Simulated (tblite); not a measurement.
C$_{4}$H$_{11}$NSn: saddle-point search

- system: C$_{4}$H$_{11}$NSn (SnH3(pyrrolidide))
- method: GFN2-xTB saddle search (eigenvector following) and harmonic vibrations, gas phase (tblite 0.8.0)

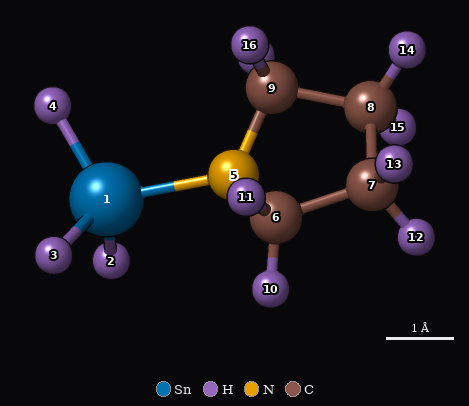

**Figure 1.** The input geometry (ball-and-stick view, seen at a tilt; atoms are numbered from 1 in the order of the input). Sticks mark near contacts. Bond lengths as drawn: C–C 1.53 to 1.54 Å, C–H 1.09 to 1.10 Å, C–N 1.45 Å, H–Sn 1.66 to 1.67 Å and N–Sn 2.01 Å.

Input file:
```
{"job": {"xc": "GFN2-xTB", "basis": "xTB", "kind": "saddle"}, "charge": 0, "multiplicity": 1}
Sn     1.268104     2.100845     0.740470
H      2.523714     2.380029    -0.302794
H      0.240906     3.415591     0.724884
H      1.872682     1.865465     2.274750
N      0.380878     0.434220     0.044001
C     -0.907081     0.471100    -0.618064
C     -1.156342    -0.982116    -1.051676
C     -0.118028    -1.802220    -0.270616
C      0.394959    -0.814417     0.773129
H     -0.872490     1.159166    -1.462772
H     -1.712790     0.796689     0.057119
H     -1.023319    -1.098577    -2.125473
H     -2.172250    -1.283616    -0.799435
H     -0.540040    -2.696450     0.183824
H      0.702156    -2.095232    -0.924225
H     -0.283261    -0.803406     1.639671
H      1.402202    -1.047071     1.117208
```

The first line tells a small driver script what to run in tblite; the rest is the geometry in Å.

Run on 1 CPU thread, shared host.

Command:
```bash
OMP_NUM_THREADS=1 python <driver script> task.json out
```

The program's output:
```
step      E/eV     max force
  0    -521.52438   0.0227
  1    -521.52487   0.0766
  2    -521.52449   0.0229
  3    -521.52491   0.0200
  4    -521.52568   0.0569
  5    -521.52533   0.0079
  6    -521.52581   0.0092
  7    -521.52622   0.0163
  8    -521.52657   0.0152
  9    -521.52689   0.0245
 10    -521.52707   0.0277
 11    -521.52715   0.0024
lowest wavenumbers (cm-1): -142.4 61.3 82.0 165.8 263.6 289.8
```

Trajectory as extended XYZ (Å, eV, eV/Å), 12 frames, from step=0 to step=11:
```
17
Properties=species:S:1:pos:R:3:forces:R:3 step=0 energy=-521.52438
Sn    1.2681    2.1008    0.7405    0.0010  -0.0010  -0.0010
H     2.5237    2.3800   -0.3028   -0.0080   0.0070  -0.0040
H     0.2409    3.4156    0.7249    0.0010  -0.0050   0.0050
H     1.8727    1.8655    2.2747    0.0010  -0.0030  -0.0110
N     0.3809    0.4342    0.0440   -0.0060   0.0090   0.0100
C    -0.9071    0.4711   -0.6181   -0.0010  -0.0050   0.0090
C    -1.1563   -0.9821   -1.0517   -0.0190  -0.0120   0.0030
C    -0.1180   -1.8022   -0.2706   -0.0050   0.0050   0.0060
C     0.3950   -0.8144    0.7731    0.0100  -0.0060  -0.0030
H    -0.8725    1.1592   -1.4628    0.0100   0.0160  -0.0030
H    -1.7128    0.7967    0.0571    0.0190  -0.0050   0.0000
H    -1.0233   -1.0986   -2.1255    0.0090  -0.0060   0.0000
H    -2.1722   -1.2836   -0.7994   -0.0040  -0.0090  -0.0110
H    -0.5400   -2.6965    0.1838   -0.0160   0.0010  -0.0040
H     0.7022   -2.0952   -0.9242    0.0070   0.0010  -0.0070
H    -0.2833   -0.8034    1.6397   -0.0020   0.0070   0.0000
H     1.4022   -1.0471    1.1172    0.0020   0.0040   0.0100
17
Properties=species:S:1:pos:R:3:forces:R:3 step=1 energy=-521.52487
Sn    1.2724    2.1028    0.7281    0.0030   0.0060   0.0020
H     2.5561    2.3492   -0.2894   -0.0070   0.0000   0.0040
H     0.2561    3.4231    0.6598    0.0050  -0.0070   0.0010
H     1.8381    1.8992    2.2834   -0.0010   0.0010  -0.0090
N     0.3786    0.4363    0.0366   -0.0320   0.0060  -0.0030
C    -0.9292    0.4674   -0.5851   -0.0250   0.0080  -0.0090
C    -1.1437   -0.9749   -1.0716   -0.0320   0.0030  -0.0280
C    -0.1314   -1.8057   -0.2640   -0.0030  -0.0140  -0.0100
C     0.4101   -0.8132    0.7637    0.0000  -0.0050  -0.0050
H    -0.9419    1.1944   -1.4000    0.0000  -0.0450   0.0520
H    -1.7224    0.7355    0.1323    0.0510  -0.0210  -0.0470
H    -0.9479   -1.0564   -2.1416   -0.0110   0.0110   0.0750
H    -2.1703   -1.2955   -0.8867    0.0690   0.0220  -0.0170
H    -0.5846   -2.6755    0.2098    0.0070   0.0250  -0.0120
H     0.6813   -2.1425   -0.9076   -0.0250   0.0070   0.0180
H    -0.2466   -0.7978    1.6473    0.0080   0.0000  -0.0090
H     1.4251   -1.0463    1.0851   -0.0080   0.0020  -0.0030
17
Properties=species:S:1:pos:R:3:forces:R:3 step=2 energy=-521.52449
Sn    1.2690    2.1017    0.7357    0.0000  -0.0010   0.0000
H     2.5403    2.3672   -0.2913   -0.0020   0.0030  -0.0040
H     0.2450    3.4166    0.6899   -0.0010   0.0000   0.0040
H     1.8498    1.8838    2.2816    0.0040  -0.0020  -0.0030
N     0.3813    0.4345    0.0408    0.0080  -0.0010   0.0020
C    -0.9149    0.4695   -0.6039    0.0070  -0.0020   0.0040
C    -1.1527   -0.9785   -1.0584    0.0070  -0.0020   0.0070
C    -0.1244   -1.8039   -0.2688    0.0000   0.0040   0.0050
C     0.4040   -0.8153    0.7676    0.0000   0.0000   0.0020
H    -0.8985    1.1732   -1.4358    0.0000   0.0150  -0.0130
H    -1.7133    0.7726    0.0885   -0.0110   0.0030   0.0140
H    -0.9958   -1.0811   -2.1298    0.0090  -0.0020  -0.0210
H    -2.1720   -1.2869   -0.8324   -0.0200  -0.0070  -0.0010
H    -0.5603   -2.6872    0.1934   -0.0060  -0.0050   0.0040
H     0.6906   -2.1154   -0.9202    0.0060  -0.0040  -0.0030
H    -0.2630   -0.8024    1.6429   -0.0020   0.0010   0.0020
H     1.4151   -1.0484    1.1001    0.0010   0.0000   0.0030
17
Properties=species:S:1:pos:R:3:forces:R:3 step=3 energy=-521.52491
Sn    1.2711    2.1023    0.7310    0.0010   0.0020   0.0000
H     2.5544    2.3524   -0.2853   -0.0040   0.0000   0.0000
H     0.2534    3.4210    0.6642    0.0020  -0.0020   0.0010
H     1.8361    1.8964    2.2854    0.0010   0.0000  -0.0040
N     0.3795    0.4359    0.0377   -0.0090   0.0020  -0.0010
C    -0.9246    0.4680   -0.5911   -0.0070   0.0020  -0.0010
C    -1.1478   -0.9760   -1.0660   -0.0070   0.0020  -0.0080
C    -0.1286   -1.8049   -0.2666   -0.0010  -0.0030  -0.0020
C     0.4092   -0.8141    0.7639    0.0000  -0.0010  -0.0010
H    -0.9275    1.1865   -1.4117   -0.0010  -0.0120   0.0160
H    -1.7187    0.7483    0.1177    0.0140  -0.0070  -0.0120
H    -0.9674   -1.0648   -2.1362    0.0000   0.0040   0.0180
H    -2.1711   -1.2924   -0.8651    0.0170   0.0050  -0.0080
H    -0.5748   -2.6796    0.2031   -0.0010   0.0060  -0.0010
H     0.6840   -2.1319   -0.9141   -0.0060  -0.0010   0.0050
H    -0.2502   -0.8001    1.6452    0.0020   0.0010  -0.0020
H     1.4231   -1.0470    1.0881   -0.0020   0.0010  -0.0010
17
Properties=species:S:1:pos:R:3:forces:R:3 step=4 energy=-521.52568
Sn    1.2722    2.1039    0.7249   -0.0040  -0.0050  -0.0020
H     2.5469    2.3524   -0.3010    0.0050   0.0010  -0.0060
H     0.2552    3.4219    0.6637   -0.0050   0.0050   0.0000
H     1.8487    1.9008    2.2743    0.0040  -0.0020   0.0060
N     0.3759    0.4372    0.0394   -0.0030   0.0010   0.0010
C    -0.9325    0.4658   -0.5787   -0.0150  -0.0030  -0.0110
C    -1.1365   -0.9719   -1.0792   -0.0170  -0.0070  -0.0200
C    -0.1371   -1.8069   -0.2592   -0.0050  -0.0130  -0.0130
C     0.4110   -0.8131    0.7644    0.0010  -0.0030  -0.0010
H    -0.9526    1.2000   -1.3850   -0.0030  -0.0150   0.0160
H    -1.7245    0.7196    0.1427    0.0140  -0.0090  -0.0150
H    -0.9191   -1.0437   -2.1451   -0.0080   0.0060   0.0560
H    -2.1656   -1.2952   -0.9176    0.0520   0.0160  -0.0120
H    -0.6032   -2.6667    0.2203    0.0080   0.0210  -0.0120
H     0.6740   -2.1601   -0.8957   -0.0230   0.0060   0.0160
H    -0.2403   -0.7974    1.6518    0.0020   0.0000  -0.0020
H     1.4275   -1.0467    1.0801   -0.0020   0.0000  -0.0010
17
Properties=species:S:1:pos:R:3:forces:R:3 step=5 energy=-521.52533
Sn    1.2715    2.1030    0.7285    0.0000   0.0010  -0.0010
H     2.5529    2.3491   -0.2909   -0.0010   0.0010  -0.0010
H     0.2555    3.4224    0.6604    0.0000  -0.0010   0.0010
H     1.8397    1.8997    2.2818    0.0010   0.0000  -0.0010
N     0.3765    0.4371    0.0398    0.0020  -0.0010   0.0000
C    -0.9289    0.4669   -0.5853    0.0010  -0.0010   0.0010
C    -1.1430   -0.9740   -1.0712    0.0020   0.0020   0.0020
C    -0.1318   -1.8053   -0.2642    0.0000   0.0020   0.0020
C     0.4100   -0.8139    0.7641    0.0000   0.0010   0.0010
H    -0.9388    1.1915   -1.3995   -0.0020   0.0030  -0.0010
H    -1.7223    0.7354    0.1278   -0.0020  -0.0010   0.0040
H    -0.9478   -1.0549   -2.1387    0.0050   0.0010  -0.0060
H    -2.1674   -1.2937   -0.8864   -0.0060  -0.0020  -0.0030
H    -0.5858   -2.6739    0.2087   -0.0030  -0.0020   0.0030
H     0.6798   -2.1423   -0.9072    0.0020  -0.0030  -0.0010
H    -0.2455   -0.8007    1.6482    0.0000   0.0000   0.0010
H     1.4253   -1.0465    1.0841    0.0000   0.0000   0.0000
17
Properties=species:S:1:pos:R:3:forces:R:3 step=6 energy=-521.52581
Sn    1.2721    2.1039    0.7252    0.0000   0.0000   0.0000
H     2.5504    2.3493   -0.2981   -0.0010   0.0000  -0.0010
H     0.2559    3.4230    0.6591    0.0000   0.0000   0.0000
H     1.8450    1.9021    2.2770    0.0010   0.0000  -0.0010
N     0.3752    0.4377    0.0396   -0.0010   0.0000   0.0000
C    -0.9333    0.4656   -0.5786   -0.0020   0.0000  -0.0010
C    -1.1370   -0.9718   -1.0783   -0.0020  -0.0010  -0.0040
C    -0.1368   -1.8065   -0.2601   -0.0010  -0.0020  -0.0010
C     0.4117   -0.8132    0.7637    0.0000   0.0000   0.0000
H    -0.9538    1.1989   -1.3849   -0.0020  -0.0020   0.0040
H    -1.7250    0.7193    0.1423    0.0020  -0.0030  -0.0010
H    -0.9209   -1.0432   -2.1429    0.0010   0.0020   0.0070
H    -2.1644   -1.2951   -0.9157    0.0080   0.0020  -0.0040
H    -0.6020   -2.6662    0.2190   -0.0010   0.0040  -0.0010
H     0.6732   -2.1588   -0.8972   -0.0040  -0.0010   0.0030
H    -0.2387   -0.7985    1.6516    0.0010   0.0000   0.0000
H     1.4285   -1.0464    1.0784    0.0000   0.0000  -0.0010
17
Properties=species:S:1:pos:R:3:forces:R:3 step=7 energy=-521.52622
Sn    1.2723    2.1049    0.7221    0.0000   0.0000   0.0000
H     2.5453    2.3516   -0.3074   -0.0010   0.0000  -0.0010
H     0.2548    3.4233    0.6614    0.0000   0.0000   0.0000
H     1.8529    1.9030    2.2711    0.0010   0.0000  -0.0010
N     0.3737    0.4383    0.0400   -0.0020   0.0000   0.0000
C    -0.9371    0.4643   -0.5728   -0.0040  -0.0010  -0.0020
C    -1.1305   -0.9695   -1.0853   -0.0040  -0.0030  -0.0060
C    -0.1423   -1.8078   -0.2556   -0.0020  -0.0040  -0.0030
C     0.4131   -0.8128    0.7637    0.0000  -0.0010   0.0000
H    -0.9664    1.2052   -1.3718   -0.0010  -0.0040   0.0050
H    -1.7277    0.7042    0.1542    0.0040  -0.0030  -0.0040
H    -0.8939   -1.0321   -2.1464   -0.0010   0.0020   0.0150
H    -2.1603   -1.2958   -0.9445    0.0150   0.0040  -0.0050
H    -0.6193   -2.6578    0.2294    0.0010   0.0070  -0.0030
H     0.6659   -2.1757   -0.8863   -0.0080   0.0010   0.0060
H    -0.2320   -0.7968    1.6554    0.0010   0.0000  -0.0010
H     1.4315   -1.0466    1.0729   -0.0010   0.0000  -0.0010
17
Properties=species:S:1:pos:R:3:forces:R:3 step=8 energy=-521.52657
Sn    1.2721    2.1060    0.7194    0.0000   0.0000   0.0000
H     2.5401    2.3542   -0.3162   -0.0010   0.0000   0.0000
H     0.2532    3.4235    0.6637    0.0000   0.0000   0.0000
H     1.8603    1.9041    2.2655    0.0000   0.0000  -0.0010
N     0.3721    0.4390    0.0406   -0.0020   0.0000   0.0000
C    -0.9407    0.4629   -0.5673   -0.0040  -0.0010  -0.0020
C    -1.1239   -0.9671   -1.0922   -0.0040  -0.0030  -0.0050
C    -0.1481   -1.8090   -0.2511   -0.0010  -0.0050  -0.0040
C     0.4150   -0.8125    0.7634    0.0000  -0.0010   0.0000
H    -0.9786    1.2110   -1.3591   -0.0010  -0.0030   0.0040
H    -1.7303    0.6894    0.1651    0.0040  -0.0020  -0.0030
H    -0.8671   -1.0210   -2.1491   -0.0010   0.0020   0.0150
H    -2.1556   -1.2960   -0.9731    0.0140   0.0040  -0.0040
H    -0.6372   -2.6487    0.2399    0.0020   0.0080  -0.0040
H     0.6576   -2.1932   -0.8753   -0.0080   0.0020   0.0060
H    -0.2241   -0.7955    1.6595    0.0020   0.0000  -0.0010
H     1.4352   -1.0470    1.0663   -0.0010   0.0000  -0.0010
17
Properties=species:S:1:pos:R:3:forces:R:3 step=9 energy=-521.52689
Sn    1.2716    2.1076    0.7158    0.0010   0.0000   0.0000
H     2.5319    2.3592   -0.3283   -0.0010   0.0000   0.0000
H     0.2500    3.4234    0.6684    0.0000   0.0000   0.0000
H     1.8708    1.9050    2.2576    0.0000   0.0000  -0.0010
N     0.3702    0.4399    0.0411   -0.0030   0.0000   0.0010
C    -0.9453    0.4609   -0.5603   -0.0050  -0.0010  -0.0030
C    -1.1147   -0.9638   -1.1016   -0.0060  -0.0060  -0.0090
C    -0.1566   -1.8108   -0.2446   -0.0010  -0.0080  -0.0060
C     0.4180   -0.8122    0.7628    0.0000  -0.0030   0.0000
H    -0.9945    1.2185   -1.3424    0.0000  -0.0050   0.0050
H    -1.7335    0.6696    0.1792    0.0050  -0.0020  -0.0060
H    -0.8298   -1.0062   -2.1521   -0.0050   0.0010   0.0240
H    -2.1486   -1.2959   -1.0126    0.0230   0.0060  -0.0030
H    -0.6631   -2.6353    0.2551    0.0060   0.0130  -0.0080
H     0.6448   -2.2185   -0.8596   -0.0140   0.0050   0.0100
H    -0.2119   -0.7937    1.6653    0.0030   0.0000  -0.0030
H     1.4408   -1.0478    1.0561   -0.0020   0.0000  -0.0010
17
Properties=species:S:1:pos:R:3:forces:R:3 step=10 energy=-521.52707
Sn    1.2705    2.1094    0.7128    0.0000   0.0000   0.0000
H     2.5238    2.3646   -0.3387    0.0000   0.0000   0.0000
H     0.2460    3.4230    0.6726    0.0000   0.0000   0.0000
H     1.8794    1.9065    2.2508    0.0000   0.0000   0.0000
N     0.3684    0.4408    0.0415   -0.0030  -0.0010   0.0010
C    -0.9495    0.4589   -0.5538   -0.0050  -0.0020  -0.0030
C    -1.1056   -0.9605   -1.1106   -0.0060  -0.0080  -0.0080
C    -0.1657   -1.8125   -0.2381    0.0000  -0.0110  -0.0070
C     0.4221   -0.8122    0.7615    0.0000  -0.0040   0.0000
H    -1.0094    1.2251   -1.3266    0.0000  -0.0060   0.0050
H    -1.7364    0.6505    0.1919    0.0050  -0.0020  -0.0060
H    -0.7933   -0.9918   -2.1539   -0.0060   0.0010   0.0270
H    -2.1407   -1.2950   -1.0510    0.0240   0.0060  -0.0020
H    -0.6901   -2.6205    0.2707    0.0100   0.0170  -0.0110
H     0.6299   -2.2448   -0.8438   -0.0180   0.0080   0.0120
H    -0.1971   -0.7925    1.6714    0.0040  -0.0010  -0.0050
H     1.4478   -1.0490    1.0433   -0.0050   0.0010  -0.0020
17
Properties=species:S:1:pos:R:3:forces:R:3 step=11 energy=-521.52715
Sn    1.2694    2.1102    0.7123    0.0000   0.0000   0.0000
H     2.5187    2.3695   -0.3430    0.0000   0.0000   0.0000
H     0.2427    3.4223    0.6779    0.0000   0.0000   0.0000
H     1.8836    1.9052    2.2477    0.0000   0.0000   0.0000
N     0.3681    0.4411    0.0413    0.0000   0.0000   0.0000
C    -0.9505    0.4581   -0.5526    0.0000   0.0000   0.0000
C    -1.1018   -0.9594   -1.1138    0.0000  -0.0010  -0.0010
C    -0.1702   -1.8132   -0.2349    0.0000  -0.0010  -0.0010
C     0.4243   -0.8123    0.7604    0.0000   0.0000   0.0000
H    -1.0133    1.2265   -1.3227    0.0000   0.0000   0.0000
H    -1.7371    0.6446    0.1943    0.0000   0.0000   0.0000
H    -0.7786   -0.9874   -2.1530    0.0000   0.0000   0.0020
H    -2.1367   -1.2941   -1.0659    0.0020   0.0000   0.0000
H    -0.7024   -2.6125    0.2781    0.0010   0.0020  -0.0010
H     0.6215   -2.2567   -0.8364   -0.0020   0.0010   0.0010
H    -0.1891   -0.7920    1.6740    0.0000   0.0000  -0.0010
H     1.4515   -1.0498    1.0363    0.0000   0.0000   0.0000
```

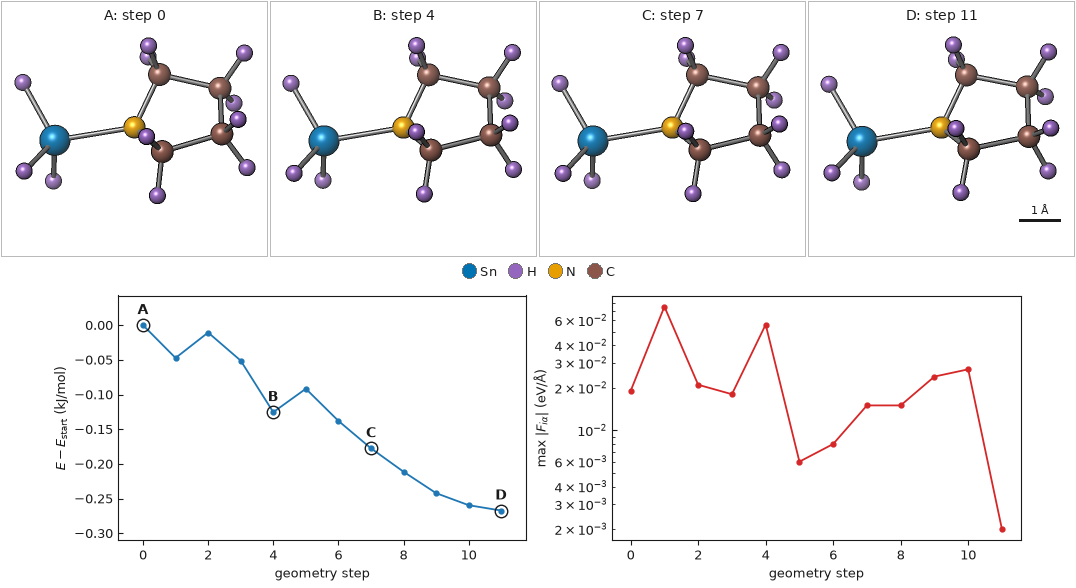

**Figure 2.** Frames of the saddle-point search (ball-and-stick view, seen at a tilt) above the curves, on which the letters mark them (steps are counted from 0).

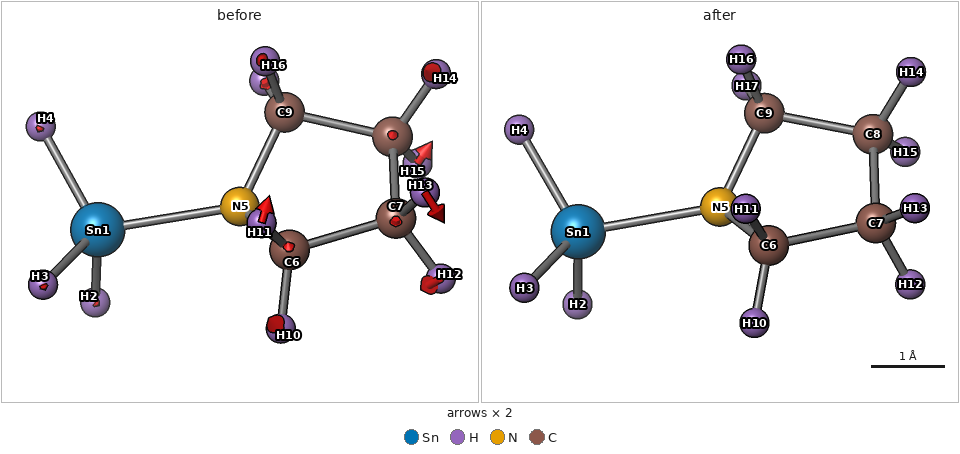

**Figure 3.** Before (left) and after (right) the saddle-point search, at one scale (ball-and-stick view, seen at a tilt). The red arrows give the displacements, magnified 2 times. After 11 geometry steps the energy has fallen by 0.27 kJ/mol. The largest force component goes from 0.019 to 0.002 eV/Å. The largest moves after the best rigid fit, 0.27 Å, are those of H12 and H13. By element the largest moves are H 0.27 Å, C 0.09 Å, Sn 0.03 Å, N 0.01 Å. Distances before and after: C8–C9 1.526 → 1.532 Å, C6–C7 1.537 → 1.532 Å. (Atoms are counted from 1 in the order of the input.)

Key numbers:

| quantity | value |
| --- | --- |
| outcome | converged |
| total energy | −521.5271 eV |
| point group | Cs |
| wall time | 3.5 s |
| peak memory | 0.19 GiB |

Hardware used: one thread of Arm Neoverse V1. The machine was shared with other jobs.
